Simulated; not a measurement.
**SiH$_{4}$O: nudged elastic band**

- system: SiH$_{4}$O
- method: RKS r2SCANh/def2-SVP

One setting was made poor on purpose. It belongs to a series of runs on one base structure; here: band between the two ends.

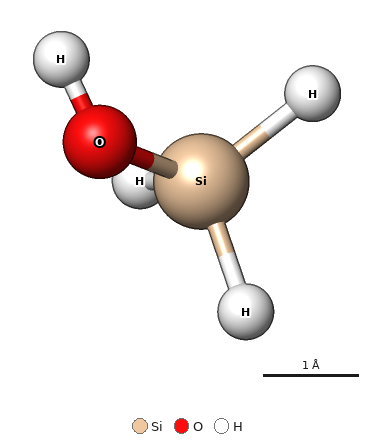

Figure 1. The input geometry (ball-and-stick view, seen at a tilt). Bond lengths as drawn: H–O 0.96 Å, H–Si 1.48 to 1.49 Å and O–Si 1.66 Å.

### The input
```yaml
crystal:
  periodic: [false, false, false]
  atoms:
    - { symbol: Si, position_ang: [0.301815, -0.020953, 0.08198] }
    - { symbol: O, position_ang: [0.59269, -0.113768, 1.716477] }
    - { symbol: H, position_ang: [-0.170186, -0.171875, 2.297085] }
    - { symbol: H, position_ang: [1.630577, 0.054719, -0.573053] }
    - { symbol: H, position_ang: [-0.499161, 1.187657, -0.278126] }
    - { symbol: H, position_ang: [-0.435235, -1.217181, -0.425762] }
basis:
  gaussian: { orbitals: def2-SVP }
hamiltonian:
  xc: r2scanh
neb:
  order_check: false
  images: 5
  f_tol: 0.05
  max_iterations: 60
  initial_path: linear
  final_atoms:
    - { symbol: Si, position_ang: [0.03686555, 0.18821556, -0.73385959] }
    - { symbol: O, position_ang: [0.942933, 0.14401884, 1.12511948] }
    - { symbol: H, position_ang: [0.40196071, -0.30916486, 1.78500102] }
    - { symbol: H, position_ang: [1.78730562, -0.32280072, 1.0864998] }
    - { symbol: H, position_ang: [-1.02251509, 1.10204986, -0.11988958] }
    - { symbol: H, position_ang: [-0.72604979, -1.08371969, -0.32427014] }
```

Hardware: 1 thread of Arm Neoverse V2, 24 GiB of memory available, shared host.

Launch command:
```bash
dft run input.yaml --threads 1 --pin off --max-ram 2048MiB --backend cpu --events-out ev --progress --plain --runs-dir out
```

### What the program printed
```
Engine: dft, aarch64-unknown-linux-gnu
Functional definition: r2SCANh
  parameter a = 0.1
  parameter k0 = 0.174
  parameter k1 = 0.065
  parameter a1 = 4.9479
  exchange = (1 - a)*r2scan_x(k0 = k0, k1 = k1, a1 = a1) + a*exact_x
  correlation = r2scan_c
533 factors; integrals over basis functions are off by at most 4.0e-4 eV
mean field evaluation 1: about -9980.8491 eV, gradient 4.5e1 eV
mean field evaluation 2: about -9973.0004 eV, gradient 7.8e1 eV
mean field evaluation 4: about -9984.3508 eV, gradient 8.9e-1 eV
mean field evaluation 8: about -9984.3530 eV, gradient 3.2e-3 eV
mean field -9984.35304470 eV, -366.9182067550 hartree, gradient 7.4e-5 eV, S^2 0.000000; 0 other end points of the search recorded, 0 dependent functions left out
the calculation of the forces begins
reference -9984.35305210 eV, -366.9182070272 hartree; 13, 13 occupied and 39, 39 virtual orbitals, 533 factors
536 factors; integrals over basis functions are off by at most 1.2e-3 eV
mean field evaluation 16: about -9981.9428 eV, gradient 7.4e-1 eV
mean field -9981.94523062 eV, -366.8297212198 hartree, gradient 1.0e-5 eV, S^2 0.000000; 0 other end points of the search recorded, 0 dependent functions left out
[... from here on the field's lines of each further geometry are left out, up to the last ...]
NEB iter   1: max|band force component| = 3.237e0 eV/Å  barrier→ = 3.9596 eV  barrier← = 1.5518 eV  Δτ_max = 0.1970 Å  (154 SCF iters)
NEB iter   2: max|band force component| = 1.626e0 eV/Å  barrier→ = 3.4568 eV  barrier← = 1.0490 eV  Δτ_max = 0.1965 Å  (131 SCF iters)
NEB iter   3: max|band force component| = 9.996e-1 eV/Å  barrier→ = 3.2480 eV  barrier← = 0.8402 eV  Δτ_max = 0.1951 Å  (125 SCF iters)
NEB iter   4: max|band force component| = 6.697e-1 eV/Å  barrier→ = 3.2087 eV  barrier← = 0.8009 eV  Δτ_max = 0.1963 Å  (123 SCF iters)
NEB iter   5: max|band force component| = 8.123e-1 eV/Å  barrier→ = 3.0450 eV  barrier← = 0.6372 eV  Δτ_max = 0.0991 Å  (127 SCF iters)
NEB iter   6: max|band force component| = 9.640e-1 eV/Å  barrier→ = 2.9479 eV  barrier← = 0.5400 eV  CI = image 4  Δτ_max = 0.1018 Å  (122 SCF iters)
NEB iter   7: max|band force component| = 1.222e0 eV/Å  barrier→ = 3.2122 eV  barrier← = 0.8043 eV  CI = image 4  Δτ_max = 0.1020 Å  (117 SCF iters)
NEB iter   8: max|band force component| = 7.471e-1 eV/Å  barrier→ = 3.3402 eV  barrier← = 0.9323 eV  CI = image 4  Δτ_max = 0.0495 Å  (114 SCF iters)
NEB iter   9: max|band force component| = 4.262e-1 eV/Å  barrier→ = 3.3226 eV  barrier← = 0.9148 eV  CI = image 4  Δτ_max = 0.0541 Å  (107 SCF iters)
NEB iter  10: max|band force component| = 5.680e-2 eV/Å  barrier→ = 3.2975 eV  barrier← = 0.8897 eV  CI = image 4  Δτ_max = 0.0478 Å  (109 SCF iters)
NEB iter  11: max|band force component| = 1.016e-1 eV/Å  barrier→ = 3.2967 eV  barrier← = 0.8889 eV  CI = image 4  Δτ_max = 0.0148 Å  (108 SCF iters)
NEB iter  12: max|band force component| = 5.778e-2 eV/Å  barrier→ = 3.2955 eV  barrier← = 0.8877 eV  CI = image 4  Δτ_max = 0.0043 Å  (107 SCF iters)
the calculation of the forces begins
reference -9981.86764920 eV, -366.8268701553 hartree; 13, 13 occupied and 39, 39 virtual orbitals, 535 factors
535 factors; integrals over basis functions are off by at most 9.9e-4 eV
mean field evaluation 512: about -9981.0578 eV, gradient 2.4e-5 eV
mean field -9981.05777364 eV, -366.7971077773 hartree, gradient 3.0e-5 eV, S^2 0.000000; 1 other end points of the search recorded, 0 dependent functions left out
the calculation of the forces begins
reference -9981.05778083 eV, -366.7971080417 hartree; 13, 13 occupied and 39, 39 virtual orbitals, 535 factors
NEB iter  13: max|band force component| = 2.134e-2 eV/Å  barrier→ = 3.2953 eV  barrier← = 0.8875 eV  CI = image 4  Δτ_max = 0.0000 Å  (205 SCF iters)
```

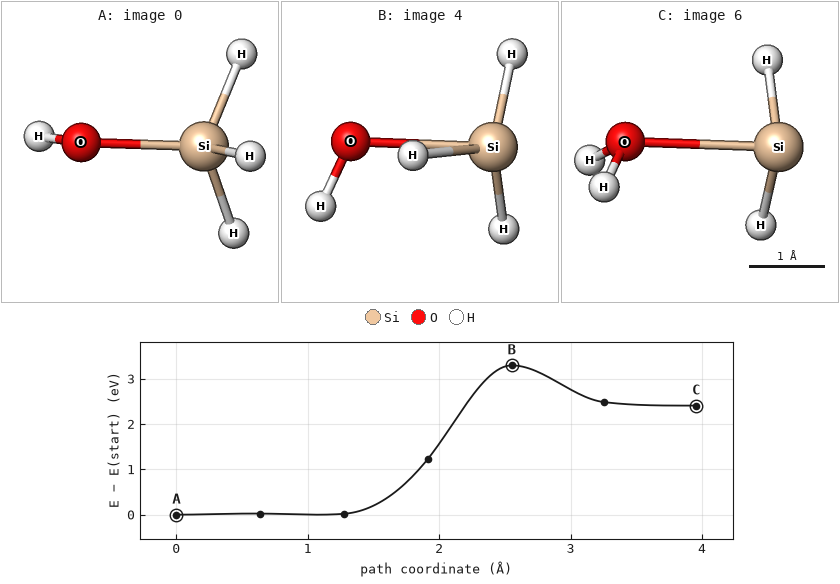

Figure 2. Images of the last band (counted from 0; ball-and-stick, seen at a tilt) above the energy along the path; the line is a cubic interpolation that uses the forces. The highest image is number 4, 3.295 eV above the start and 0.887 eV above the end (the climbing image); the end lies 2.408 eV above the start. The path is 3.95 Å long. The band converged in 13 iterations.

```
Total energy: -9981.05778083 eV, -366.7971080417 hartree
Atom 0 at     0.027641     0.033372    -0.318614 Å, force    -0.001314    -0.007829    -0.005242 eV/Å
Atom 1 at     0.833808     0.201606     1.418305 Å, force     0.003060     0.005172     0.025273 eV/Å
Atom 2 at     0.849104    -0.654598     1.872248 Å, force    -0.004880    -0.002845    -0.000784 eV/Å
Atom 3 at     1.505659     0.021258     0.343290 Å, force    -0.001609     0.002413    -0.018096 eV/Å
Atom 4 at    -0.870475     1.231928    -0.369132 Å, force     0.001692    -0.000807    -0.000512 eV/Å
Atom 5 at    -0.925237    -1.114967    -0.127496 Å, force     0.003051     0.003895    -0.000641 eV/Å
Dipole moment:     0.043705    -0.284613     0.203452 e Å
this run last wrote the band of iteration 13 to [file]
```

### The last band as extended XYZ (Å, eV, eV/Å)
```
6
Properties=species:S:1:pos:R:3:forces:R:3 image=0 energy=-9984.35304
Si    0.3018   -0.0210    0.0820    0.0017   0.0006  -0.0097
O     0.5927   -0.1138    1.7165    0.0051  -0.0002   0.0020
H    -0.1702   -0.1719    2.2971   -0.0059   0.0000   0.0023
H     1.6306    0.0547   -0.5731    0.0057   0.0002  -0.0004
H    -0.4992    1.1877   -0.2781   -0.0036   0.0070   0.0035
H    -0.4352   -1.2172   -0.4258   -0.0031  -0.0075   0.0023
6
Properties=species:S:1:pos:R:3:forces:R:3 image=1 energy=-9984.32810
Si    0.2470    0.0486    0.0857   -0.0043  -0.0015  -0.0017
O     0.4633    0.1854    1.7293   -0.0106   0.0058   0.0041
H     0.1751   -0.5489    2.2752    0.0168  -0.0036  -0.0054
H     1.5588   -0.0189   -0.6173    0.0006  -0.0036   0.0099
H    -0.4919    1.2382   -0.4171    0.0012   0.0008  -0.0036
H    -0.5318   -1.1857   -0.2372   -0.0038   0.0022  -0.0034
6
Properties=species:S:1:pos:R:3:forces:R:3 image=2 energy=-9984.33327
Si    0.1308    0.0340    0.0929    0.0138  -0.0028   0.0668
O     0.2721    0.2154    1.7399   -0.1274  -0.0210   0.0738
H     0.7545   -0.4990    2.1654   -0.0063   0.0499   0.1084
H     1.5060   -0.1236   -0.4618   -0.0411  -0.0233  -0.2561
H    -0.5413    1.2450   -0.4449    0.0855   0.0127   0.0389
H    -0.7017   -1.1531   -0.2730    0.0755  -0.0157  -0.0318
6
Properties=species:S:1:pos:R:3:forces:R:3 image=3 energy=-9983.12521
Si    0.0829    0.0403   -0.0241    0.2248   0.1845   1.8324
O     0.5407    0.2565    1.5983   -1.6540   0.1927   1.0734
H     0.8308   -0.5940    1.9404    0.1332   0.1021   0.1993
H     1.5603   -0.0598   -0.0536    0.3028  -0.3921  -2.5977
H    -0.7452    1.2086   -0.4674    0.5556  -0.0299  -0.1771
H    -0.8490   -1.1330   -0.1750    0.4375  -0.0572  -0.3303
6
Properties=species:S:1:pos:R:3:forces:R:3 image=4 energy=-9981.05777
Si    0.0276    0.0334   -0.3186   -0.0013  -0.0078  -0.0052
O     0.8338    0.2016    1.4183    0.0031   0.0052   0.0253
H     0.8491   -0.6546    1.8722   -0.0049  -0.0028  -0.0008
H     1.5057    0.0213    0.3433   -0.0016   0.0024  -0.0181
H    -0.8705    1.2319   -0.3691    0.0017  -0.0008  -0.0005
H    -0.9252   -1.1150   -0.1275    0.0031   0.0039  -0.0006
6
Properties=species:S:1:pos:R:3:forces:R:3 image=5 energy=-9981.86764
Si   -0.0825    0.0624   -0.6173   -0.0826  -0.0026  -0.2205
O     0.9266    0.1117    1.1922    0.0617  -0.0282  -0.1641
H     0.7736   -0.6614    1.7558   -0.0435   0.0376  -0.0703
H     1.7880   -0.0222    0.7728    0.2028  -0.0130   0.3118
H    -0.9621    1.2358   -0.2195   -0.0865  -0.0358   0.0740
H    -1.0231   -1.0077   -0.0655   -0.0519   0.0421   0.0692
6
Properties=species:S:1:pos:R:3:forces:R:3 image=6 energy=-9981.94523
Si   -0.0931    0.2162   -0.6989   -0.0046  -0.0022   0.0100
O     1.0242    0.1004    1.0380   -0.0072   0.0016  -0.0084
H     0.5442   -0.3373    1.7532   -0.0028   0.0001   0.0136
H     1.8344   -0.4048    0.8941    0.0059  -0.0007  -0.0059
H    -1.0266    1.1689    0.0463    0.0070  -0.0215  -0.0054
H    -0.8626   -1.0249   -0.2140    0.0018   0.0227  -0.0039
```

### Results in brief

| quantity | value |
| --- | --- |
| outcome | converged |
| barrier, forward | 3.295 eV |
| barrier, backward | 0.887 eV |
| wall time | 89 s |
| peak memory | 0.11 GiB |

### Remarks

A deliberately poor setting: straight start. The order of the saddle point was not checked.
